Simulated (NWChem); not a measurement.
**ZnNH$_{3}$: single-point calculation (part 1 of 2)**

ZnNH$_{3}$, computed with r2SCAN/STO-3G, RKS, dispersion D3(BJ) (NWChem 7.3.0).

The run did not end well.

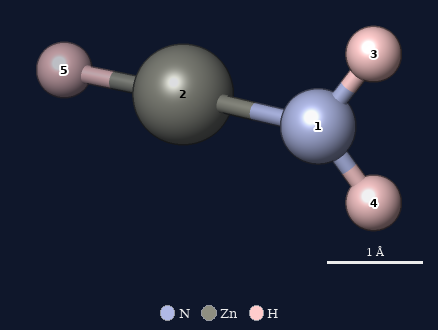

Figure 1. The input geometry (ball-and-stick view, seen at a tilt; atoms are numbered from 1 in the order of the input). Sticks mark near contacts.

**Input file**
```
start struct
title "H3NZn r2SCAN"
memory total 2200 mb

geometry units au noautosym nocenter noautoz
 N   -2.35000672   2.88204021   3.42057436
 Zn  -0.86719532   0.09475087   4.76904513
 H   -2.34324150   4.52545943   4.38749053
 H   -4.01190746   2.72392683   2.49906831
 H    0.51043392  -2.22670209   5.76634809
 bqO     -2.318656    -2.407624     0.784576
 bqMg    -0.399261     0.087570    -0.268946
 bqS      2.017131     3.417456    -1.573235
 bqH     -3.169789    -3.969861     0.979218
 bqH      3.870575     2.872459     0.078386
end

basis spherical bse
 N library STO-3G
 Zn library STO-3G
 H library STO-3G
 bqO library O STO-3G
 bqMg library Mg STO-3G
 bqS library S STO-3G
 bqH library H STO-3G
end

dft
 xc r2scan
 disp vdw 4
 grid fine
 convergence energy 1e-08
 maxiter 100
 mulliken
 noprint "final vectors analysis"
end

task dft energy
```

Machine: 1 thread of Intel Xeon (Granite Rapids), 16 GiB of memory available, shared host.

Launch command:
```bash
nwchem struct.nw > struct.out
```

**Output**
```
Northwest Computational Chemistry Package (NWChem) 7.3.0
             --------------------------------------------------------

           Job information
           ---------------

    nwchem branch   = 7.3.0
    use scalapack   = T
    input           = struct.nw
    prefix          = struct.
    data base       = ./struct.db
    status          = startup
    nproc           =        1

           Memory information
           ------------------

    heap     =     72089596 doubles =      550.0 Mbytes
    stack    =     72089601 doubles =      550.0 Mbytes
    global   =    144179200 doubles =     1100.0 Mbytes (distinct from heap & stack)
    total    =    288358397 doubles =     2200.0 Mbytes
    verify   = yes
    hardfail = no

           Directory information
           ---------------------

  0 permanent = .
  0 scratch   = .

                                NWChem Input Module
                                -------------------

                                   H3NZn r2SCAN
                                   ------------

                             Geometry "geometry" -> ""
                             -------------------------

 Output coordinates in a.u. (scale by  1.000000000 to convert to a.u.)

  No.       Tag          Charge          X              Y              Z
 ---- ---------------- ---------- -------------- -------------- --------------
    1 N                    7.0000    -2.35000672     2.88204021     3.42057436
    2 Zn                  30.0000    -0.86719532     0.09475087     4.76904513
    3 H                    1.0000    -2.34324150     4.52545943     4.38749053
    4 H                    1.0000    -4.01190746     2.72392683     2.49906831
    5 H                    1.0000     0.51043392    -2.22670209     5.76634809
    6 bqO                  0.0000    -2.31865600    -2.40762400     0.78457600
    7 bqMg                 0.0000    -0.39926100     0.08757000    -0.26894600
    8 bqS                  0.0000     2.01713100     3.41745600    -1.57323500
    9 bqH                  0.0000    -3.16978900    -3.96986100     0.97921800
   10 bqH                  0.0000     3.87057500     2.87245900     0.07838600

      Atomic Mass
      -----------

      N                 14.003070
      Zn                63.929100
      H                  1.007825

 Effective nuclear repulsion energy (a.u.)      93.4421129644

            Nuclear Dipole moment (a.u.)
            ----------------------------
        X                 Y               Z
 ---------------- ---------------- ----------------
   -48.3106216800    28.0394917400   179.6682813500

            XYZ format geometry
            -------------------
    10
 geometry
 N                    -1.24357009     1.52511011     1.81009013
 Zn                   -0.45890003     0.05014000     2.52367018
 H                    -1.23999009     2.39477017     2.32176017
 H                    -2.12301015     1.44144011     1.32245009
 H                     0.27011002    -1.17832009     3.05142022
 bqO                  -1.22698000    -1.27405984     0.41517977
 bqMg                 -0.21127984     0.04634005    -0.14232010
 bqS                   1.06741983     1.80843996    -0.83252017
 bqH                  -1.67738022    -2.10076012     0.51817989
 bqH                   2.04822023     1.52003995     0.04148009

 ==============================================================================
                                internuclear distances
 ------------------------------------------------------------------------------
       center one      |      center two      | atomic units |       a.u.
 ------------------------------------------------------------------------------
    2 Zn               |   1 N                |     3.43309  |     3.43309
    3 H                |   1 N                |     1.90678  |     1.90678
    4 H                |   1 N                |     1.90685  |     1.90685
    5 H                |   2 Zn               |     2.87778  |     2.87778
    6 bqO              |   2 Zn               |     4.92388  |     4.92388
    7 bqMg             |   1 N                |     5.02265  |     5.02265
    7 bqMg             |   2 Zn               |     5.05968  |     5.05968
    7 bqMg             |   6 bqO              |     3.31964  |     3.31964
    8 bqS              |   6 bqO              |     7.63478  |     7.63478
    8 bqS              |   7 bqMg             |     4.31605  |     4.31605
    9 bqH              |   2 Zn               |     6.01546  |     6.01546
    9 bqH              |   6 bqO              |     1.78966  |     1.78966
    9 bqH              |   7 bqMg             |     5.06917  |     5.06917
   10 bqH              |   6 bqO              |     8.16606  |     8.16606
   10 bqH              |   7 bqMg             |     5.10957  |     5.10957
   10 bqH              |   8 bqS              |     2.54168  |     2.54168
 ------------------------------------------------------------------------------
                         number of included internuclear distances:         16
 ==============================================================================

 ==============================================================================
                                 internuclear angles
 ------------------------------------------------------------------------------
        center 1       |       center 2       |       center 3       |  degrees
 ------------------------------------------------------------------------------
    2 Zn               |   1 N                |   3 H                |   119.94
    2 Zn               |   1 N                |   4 H                |   119.93
    2 Zn               |   1 N                |   7 bqMg             |    70.67
    3 H                |   1 N                |   4 H                |   108.64
    3 H                |   1 N                |   7 bqMg             |   148.28
    4 H                |   1 N                |   7 bqMg             |    86.41
    1 N                |   2 Zn               |   5 H                |   176.22
    1 N                |   2 Zn               |   6 bqO              |    88.13
    2 Zn               |   1 N                |   7 bqMg             |    70.67
    1 N                |   2 Zn               |   9 bqH              |    97.80
    5 H                |   2 Zn               |   6 bqO              |    90.66
    5 H                |   2 Zn               |   7 bqMg             |   107.44
    5 H                |   2 Zn               |   9 bqH              |    81.75
    2 Zn               |   6 bqO              |   7 bqMg             |    72.81
    2 Zn               |   6 bqO              |   9 bqH              |   119.72
    2 Zn               |   7 bqMg             |   9 bqH              |    72.87
    2 Zn               |   6 bqO              |   7 bqMg             |    72.81
    2 Zn               |   6 bqO              |   8 bqS              |    72.23
    2 Zn               |   6 bqO              |   9 bqH              |   119.72
    2 Zn               |   6 bqO              |  10 bqH              |    61.18
    6 bqO              |   7 bqMg             |   8 bqS              |   178.22
    7 bqMg             |   6 bqO              |   9 bqH              |   164.93
    6 bqO              |   7 bqMg             |  10 bqH              |   150.61
    8 bqS              |   6 bqO              |   9 bqH              |   165.86
    6 bqO              |   8 bqS              |  10 bqH              |    92.86
    9 bqH              |   6 bqO              |  10 bqH              |   159.11
    7 bqMg             |   1 N                |   2 Zn               |    70.67
    1 N                |   7 bqMg             |   6 bqO              |    87.74
    1 N                |   7 bqMg             |   8 bqS              |    90.58
    1 N                |   7 bqMg             |   9 bqH              |    92.99
    1 N                |   7 bqMg             |  10 bqH              |    88.36
    7 bqMg             |   6 bqO              |   2 Zn               |    72.81
    2 Zn               |   7 bqMg             |   8 bqS              |   110.58
    2 Zn               |   7 bqMg             |   9 bqH              |    72.87
    2 Zn               |   7 bqMg             |  10 bqH              |    90.51
    6 bqO              |   7 bqMg             |   8 bqS              |   178.22
    7 bqMg             |   6 bqO              |   9 bqH              |   164.93
    6 bqO              |   7 bqMg             |  10 bqH              |   150.61
    8 bqS              |   7 bqMg             |   9 bqH              |   176.31
    7 bqMg             |   8 bqS              |  10 bqH              |    92.66
    9 bqH              |   7 bqMg             |  10 bqH              |   151.19
    8 bqS              |   7 bqMg             |   6 bqO              |   178.22
    6 bqO              |   8 bqS              |  10 bqH              |    92.86
    7 bqMg             |   8 bqS              |  10 bqH              |    92.66
    9 bqH              |   6 bqO              |   2 Zn               |   119.72
    9 bqH              |   7 bqMg             |   2 Zn               |    72.87
    9 bqH              |   6 bqO              |   7 bqMg             |   164.93
   10 bqH              |   7 bqMg             |   6 bqO              |   150.61
   10 bqH              |   8 bqS              |   6 bqO              |    92.86
   10 bqH              |   8 bqS              |   7 bqMg             |    92.66
 ------------------------------------------------------------------------------
                            number of included internuclear angles:         50
 ==============================================================================

                      Basis "ao basis" -> "" (spherical)
                      -----
  [basis functions not shown]

 Summary of "ao basis" -> "" (spherical)
 ------------------------------------------------------------------------------
       Tag                 Description            Shells   Functions and Types
 ---------------- ------------------------------  ------  ---------------------
 N                           STO-3G                  3        5   2s1p
 Zn                          STO-3G                  8       18   4s3p1d
 H                           STO-3G                  1        1   1s
 bqO                         STO-3G                  3        5   2s1p
 bqMg                        STO-3G                  5        9   3s2p
 bqS                         STO-3G                  5        9   3s2p
 bqH                         STO-3G                  1        1   1s

                                 NWChem DFT Module
                                 -----------------

                                   H3NZn r2SCAN

 Summary of "ao basis" -> "ao basis" (spherical)
```

Run time: the NWChem run behind this (5 atoms in its input) was stopped at its time limit after 77 s of wall time on one thread of Intel Xeon 6975P-C (Granite Rapids). The machine was shared with other jobs.
